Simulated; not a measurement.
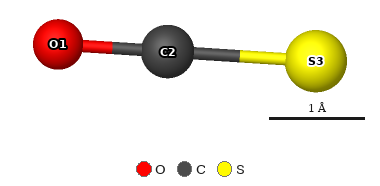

Fig. 1: The structure as given in the input (ball-and-stick view, seen at an oblique angle; atoms are numbered from 1 in the order of the input). Bond lengths as drawn: C–O 1.16 Å and C–S 1.57 Å.

## COS: single-point calculation

COS, SMILES O=C=S, computed with CCSD(T)/def2-TZVPP, RHF.

The geometry was optimised with wB97X-V/def2-SVP.

### The input
```yaml
basis:
  gaussian: {orbitals: def2-TZVPP}
crystal:
  periodic: [false, false, false]
  atoms:
    - symbol: O
      position_ang: [0.925525, 0.687032, 0.584382]
    - symbol: C
      position_ang: [0.097860, 0.072636, 0.061787]
    - symbol: S
      position_ang: [-1.023375, -0.759667, -0.646169]
scf: {omitted_lower_state_checks: [cluster_reference, increment]}
correlation: {method: ccsd_t, frozen_orbitals: {C: 1, O: 1, S: 5}}
```

Hardware: 1 thread of Arm Neoverse V2, 24 GiB of memory available, shared host.

Command:
```bash
dft run input.yaml --threads 1 --pin off --max-ram 3480MiB --events-out events.jsonl --progress --plain --runs-dir runs
```

### Output
```
Functional definition: HF
  name "HF"
  exchange = exact_x
  correlation = 0
these checks for a lower state are left out or cut short: cluster_reference, increment
647 factors; integrals over basis functions are off by at most 1.2e-3 eV
mean field evaluation 1: about -13885.2575 eV, gradient 3.0e1 eV
mean field evaluation 2: about -13885.2645 eV, gradient 3.0e1 eV
mean field evaluation 4: about -13887.0282 eV, gradient 2.5e0 eV
mean field evaluation 8: about -13887.0520 eV, gradient 5.6e-4 eV
mean field -13887.05198624 eV, -510.3397475124 hartree, gradient 1.9e-6 eV, S^2 0.000000; 0 other end points of the search recorded, 0 dependent functions left out
7 core orbitals not correlated: weight in the atoms' cores, before any rotation towards them, 1.000 or more for the frozen orbitals, at most 0.000 for the correlated occupied ones
reference -13887.05198624 eV, -510.3397475124 hartree; 8, 8 occupied and 89, 89 virtual orbitals, 647 factors
second order -14.81076900 eV of doubles, -0.00000000 eV of singles
cycle   1  -14.30071378 eV  change    5.1e-1 eV  update   1.2e-1
cycle   2  -14.80221024 eV  change   -5.0e-1 eV  update   4.5e-2
cycle   3  -14.92129108 eV  change   -1.2e-1 eV  update   1.8e-2
cycle   4  -14.90468632 eV  change    1.7e-2 eV  update   4.5e-3
cycle   5  -14.90334640 eV  change    1.3e-3 eV  update   1.6e-3
cycle   6  -14.90383347 eV  change   -4.9e-4 eV  update   6.6e-4
cycle   7  -14.90338164 eV  change    4.5e-4 eV  update   1.7e-4
cycle   8  -14.90334013 eV  change    4.2e-5 eV  update   7.3e-5
cycle   9  -14.90335770 eV  change   -1.8e-5 eV  update   2.4e-5
cycle  10  -14.90335119 eV  change    6.5e-6 eV  update   9.2e-6
perturbative correction -0.84708902 eV, -0.0311299474 hartree
Total energy: -13902.80242645 eV, -510.9185655143 hartree
Checks for a lower state left out: cluster_reference, increment
```

### Results in brief

```tsv
quantity	value
outcome	converged
total energy	−510.918566 hartree
SCF energy	−510.339748 hartree
MP2 energy	−510.884033 hartree
CCSD energy	−510.887436 hartree
correlation energy	−0.578818 hartree
(T) correction	−0.031130 hartree
basis functions	104
T1 diagnostic	0.019
SCF solution under orbital rotations	stable
wall time	2.5 s
peak memory	0.29 GiB
```
